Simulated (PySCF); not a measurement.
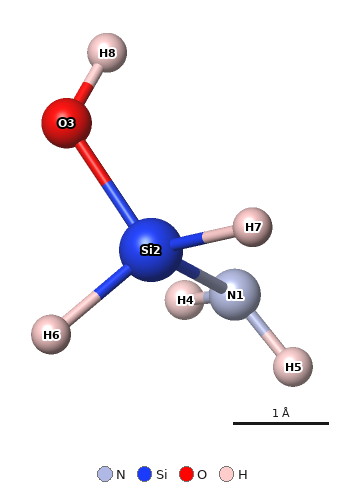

*The structure as given in the input (ball-and-stick view, seen at a tilt; atoms are numbered from 1 in the order of the input).*

Bond lengths as drawn: H–N 0.98 to 1.04 Å, H–O 0.96 Å, H–Si 1.46 Å, N–Si 1.75 Å and O–Si 1.63 Å.

# Geometry relaxation, with input and output: SiNH5O

The run: geometry relaxation of SiNH5O, SMILES N[SiH2]O. Method and program: PBE0-D3(BJ)/def2-SVP geometry optimisation, gas phase (PySCF 2.14.0).

The input:
```
{"job": {"xc": "PBE0", "basis": "def2-SVP", "d3": "d3bj", "grid": 1, "shake": 0.01, "kind": "geom"}, "charge": 0, "multiplicity": 1}
N      1.218080     0.053730     0.135220
Si    -0.440860    -0.411430    -0.160560
O     -1.420100     0.879020     0.056080
H      1.564500     0.919020    -0.324520
H      1.912840    -0.631260     0.085660
H     -0.809840    -0.772250    -1.523160
H     -0.657390    -1.465270     0.825270
H     -1.312100     1.409290     0.853550
```

The first line tells a small driver script what to run in PySCF; the rest is the geometry in Å.

Launched with:
```bash
OMP_NUM_THREADS=1 python <driver script> task.json out
```

Output:
```
step   0  E = -422.07223046  max force = 0.043588
step   1  E = -422.07679640  max force = 0.007450
step   2  E = -422.07738367  max force = 0.004257
step   3  E = -422.07791099  max force = 0.004154
step   4  E = -422.07817872  max force = 0.003125
step   5  E = -422.07849660  max force = 0.000863
step   6  E = -422.07864314  max force = 0.001211
step   7  E = -422.07871613  max force = 0.001049
step   8  E = -422.07874672  max force = 0.000598
step   9  E = -422.07875500  max force = 0.000156
optimisation converged
```

Trajectory as extended XYZ (Å, eV, eV/Å), 10 frames, from step=0 to step=9:
```
8
Properties=species:S:1:pos:R:3:forces:R:3 step=0 energy=-11485.17039
N     1.2181    0.0537    0.1352   -1.3772   2.2414  -0.5754
Si   -0.4409   -0.4114   -0.1606    1.1037   0.3662   0.2290
O    -1.4201    0.8790    0.0561   -0.4935   0.9859   0.3538
H     1.5645    0.9190   -0.3245   -0.3624  -0.8380   0.3511
H     1.9128   -0.6313    0.0857    1.4243  -1.4373   0.0614
H    -0.8098   -0.7722   -1.5232   -0.0764  -0.4667  -0.6071
H    -0.6574   -1.4653    0.8253   -0.2056  -0.7068   0.2590
H    -1.3121    1.4093    0.8536   -0.0128  -0.1447  -0.0717
8
Properties=species:S:1:pos:R:3:forces:R:3 step=1 energy=-11485.29464
N     1.2155    0.1464    0.0505    0.0958  -0.3831  -0.1129
Si   -0.4326   -0.3898   -0.0936    0.0451   0.0748  -0.0634
O    -1.4223    0.9243    0.1594   -0.0163  -0.0544  -0.0095
H     1.4681    0.8544   -0.6331    0.0888   0.1010   0.0019
H     1.9434   -0.5737    0.0447   -0.2279   0.2252   0.1326
H    -0.8148   -0.9015   -1.4449   -0.0913   0.0745   0.0213
H    -0.6459   -1.4915    0.8927    0.0942   0.0029   0.0609
H    -1.2553    1.4139    0.9716    0.0118  -0.0409  -0.0309
8
Properties=species:S:1:pos:R:3:forces:R:3 step=2 energy=-11485.31062
N     1.2125    0.1406    0.0366   -0.0544  -0.0673  -0.2189
Si   -0.4358   -0.3889   -0.1074    0.0703   0.0132   0.0307
O    -1.4310    0.9162    0.1582   -0.0327  -0.0106  -0.0185
H     1.4924    0.8610   -0.6264    0.0414  -0.0184   0.0691
H     1.9395   -0.5705    0.0736   -0.0564   0.0529   0.1107
H    -0.8559   -0.8950   -1.4483   -0.0297   0.0466   0.0055
H    -0.6140   -1.4856    0.8934    0.0529  -0.0143   0.0101
H    -1.2516    1.4046    0.9674    0.0086  -0.0020   0.0113
8
Properties=species:S:1:pos:R:3:forces:R:3 step=3 energy=-11485.32497
N     1.2037    0.1345    0.0019   -0.1189   0.1443  -0.2136
Si   -0.4414   -0.3870   -0.1258    0.0530  -0.0387   0.1093
O    -1.4470    0.9045    0.1630   -0.0337   0.0240   0.0239
H     1.5297    0.8619   -0.6290    0.0090  -0.0389   0.0238
H     1.9295   -0.5580    0.1337    0.0844  -0.0889   0.1033
H    -0.9124   -0.8821   -1.4516    0.0278   0.0049  -0.0204
H    -0.5569   -1.4838    0.8868   -0.0210  -0.0225  -0.0414
H    -1.2490    1.3924    0.9682   -0.0005   0.0157   0.0151
8
Properties=species:S:1:pos:R:3:forces:R:3 step=4 energy=-11485.33225
N     1.1989    0.1336   -0.0292   -0.0613   0.1422  -0.1607
Si   -0.4444   -0.3854   -0.1333    0.0242  -0.0278   0.0864
O    -1.4580    0.8966    0.1749   -0.0234   0.0113   0.0426
H     1.5529    0.8547   -0.6504   -0.0160  -0.0473   0.0021
H     1.9227   -0.5396    0.1839    0.0766  -0.0754   0.0868
H    -0.9381   -0.8731   -1.4530    0.0404  -0.0031  -0.0226
H    -0.5281   -1.4882    0.8764   -0.0384  -0.0156  -0.0411
H    -1.2498    1.3838    0.9782   -0.0022   0.0158   0.0065
8
Properties=species:S:1:pos:R:3:forces:R:3 step=5 energy=-11485.34090
N     1.1944    0.1323   -0.0786    0.0347   0.0444  -0.0341
Si   -0.4471   -0.3826   -0.1404   -0.0286  -0.0045   0.0202
O    -1.4732    0.8834    0.2020   -0.0087  -0.0196   0.0438
H     1.5804    0.8303   -0.7035   -0.0266  -0.0182  -0.0366
H     1.9113   -0.4938    0.2649    0.0261  -0.0175   0.0426
H    -0.9593   -0.8586   -1.4569    0.0367   0.0064  -0.0157
H    -0.4990   -1.4977    0.8569   -0.0319  -0.0007  -0.0144
H    -1.2514    1.3692    1.0028   -0.0016   0.0098  -0.0059
8
Properties=species:S:1:pos:R:3:forces:R:3 step=6 energy=-11485.34489
N     1.1940    0.1296   -0.1132    0.0623  -0.0138   0.0358
Si   -0.4478   -0.3809   -0.1435   -0.0360   0.0032  -0.0199
O    -1.4848    0.8698    0.2268   -0.0004  -0.0274   0.0291
H     1.5947    0.8021   -0.7550   -0.0268  -0.0072  -0.0382
H     1.9036   -0.4436    0.3259   -0.0038   0.0161   0.0044
H    -0.9619   -0.8451   -1.4628    0.0208   0.0163  -0.0091
H    -0.4873   -1.5047    0.8437   -0.0132   0.0074   0.0062
H    -1.2544    1.3553    1.0253   -0.0030   0.0054  -0.0084
8
Properties=species:S:1:pos:R:3:forces:R:3 step=7 energy=-11485.34687
N     1.1956    0.1254   -0.1381    0.0386  -0.0282   0.0539
Si   -0.4473   -0.3804   -0.1450   -0.0221  -0.0013  -0.0265
O    -1.4948    0.8552    0.2480    0.0058  -0.0156   0.0113
H     1.6014    0.7723   -0.8019   -0.0165   0.0004  -0.0284
H     1.8992   -0.3923    0.3732   -0.0066   0.0209  -0.0109
H    -0.9569   -0.8306   -1.4700    0.0067   0.0159  -0.0046
H    -0.4814   -1.5089    0.8364    0.0000   0.0068   0.0109
H    -1.2597    1.3416    1.0445   -0.0058   0.0012  -0.0058
8
Properties=species:S:1:pos:R:3:forces:R:3 step=8 energy=-11485.34771
N     1.1975    0.1221   -0.1510    0.0087  -0.0154   0.0307
Si   -0.4459   -0.3814   -0.1456   -0.0075  -0.0036  -0.0131
O    -1.5015    0.8436    0.2602    0.0072  -0.0016  -0.0005
H     1.6024    0.7503   -0.8332   -0.0068   0.0005  -0.0112
H     1.8984   -0.3525    0.4029    0.0004   0.0130  -0.0080
H    -0.9498   -0.8194   -1.4762    0.0009   0.0069  -0.0014
H    -0.4782   -1.5113    0.8340    0.0040   0.0027   0.0055
H    -1.2667    1.3310    1.0560   -0.0068  -0.0024  -0.0019
8
Properties=species:S:1:pos:R:3:forces:R:3 step=9 energy=-11485.34793
N     1.1985    0.1217   -0.1548   -0.0044  -0.0040   0.0080
Si   -0.4445   -0.3828   -0.1458    0.0003  -0.0021  -0.0017
O    -1.5051    0.8368    0.2635    0.0045   0.0034  -0.0058
H     1.6012    0.7406   -0.8468   -0.0010   0.0008  -0.0011
H     1.8995   -0.3305    0.4169    0.0033   0.0055  -0.0020
H    -0.9437   -0.8150   -1.4797   -0.0001  -0.0004   0.0004
H    -0.4759   -1.5127    0.8338    0.0029   0.0003   0.0010
H    -1.2737    1.3243    1.0601   -0.0056  -0.0036   0.0012
```

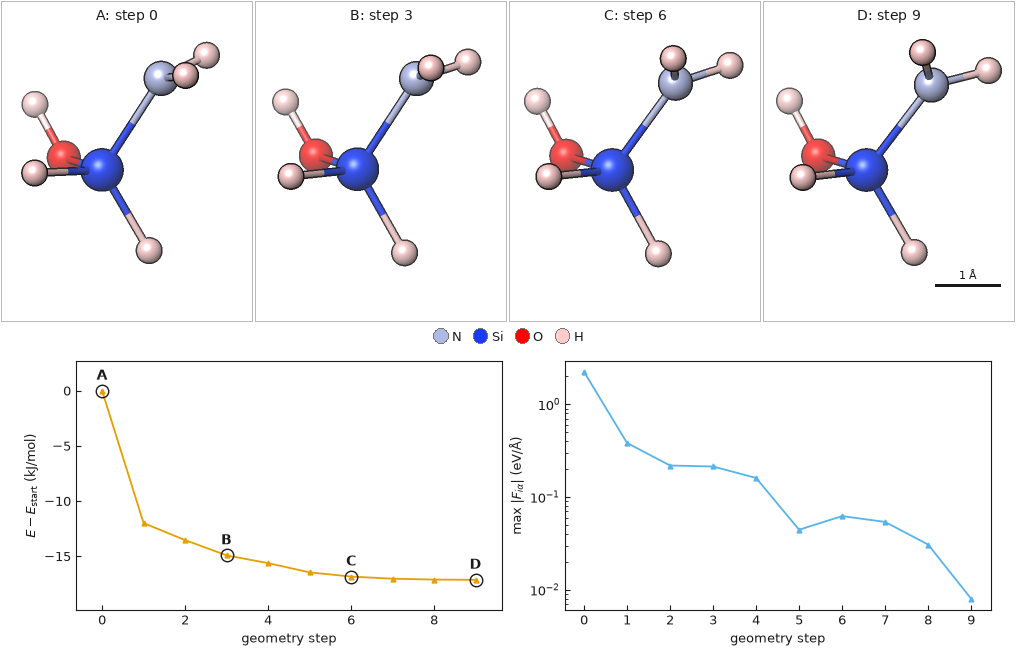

*Frames of the relaxation (ball-and-stick view, seen at a tilt) above the curves, on which the letters mark them (steps are counted from 0).*

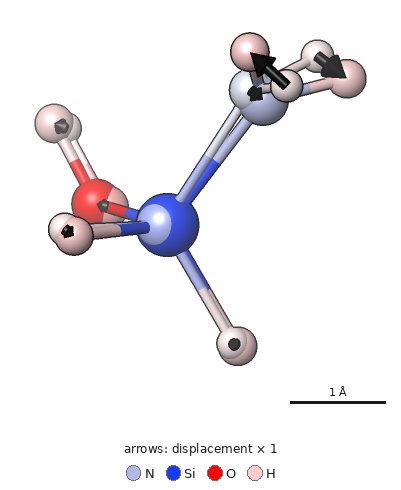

*Start (faint) and end (solid) with the displacements as black arrows, at true length (ball-and-stick view, seen at a tilt). The two geometries are laid on each other by the best rigid fit.*

The largest move after the best rigid fit is that of H5, 0.53 Å. By element the largest moves are H 0.53 Å, N 0.17 Å, O 0.12 Å, Si 0.07 Å. Among the contacts that change: Si2–H7 1.459 → 1.496 Å, N1–H5 0.977 → 1.011 Å, Si2–O3 1.634 → 1.667 Å, Si2–H6 1.457 → 1.488 Å. Among the angles that change: Si2–N1–H4 117.6° → 124.3°, N1–Si2–H6 117.7° → 113.6°, H4–N1–H5 108.9° → 112.6°. Over 9 geometry steps the energy falls by 17.1 kJ/mol. Largest force component: 2.2 eV/Å at the start, 0.008 eV/Å at the end. (Atoms are counted from 1 in the order of the input.)

Key numbers:

- outcome: converged
- total energy: −422.078755 hartree
- dipole moment: 2.48 D
- point group: C1
- hardware: 1 CPU thread, shared host
- wall time: 14 s
- peak memory: 0.31 GiB

Hardware used: one thread of Arm Neoverse V1. The machine was shared with other jobs.
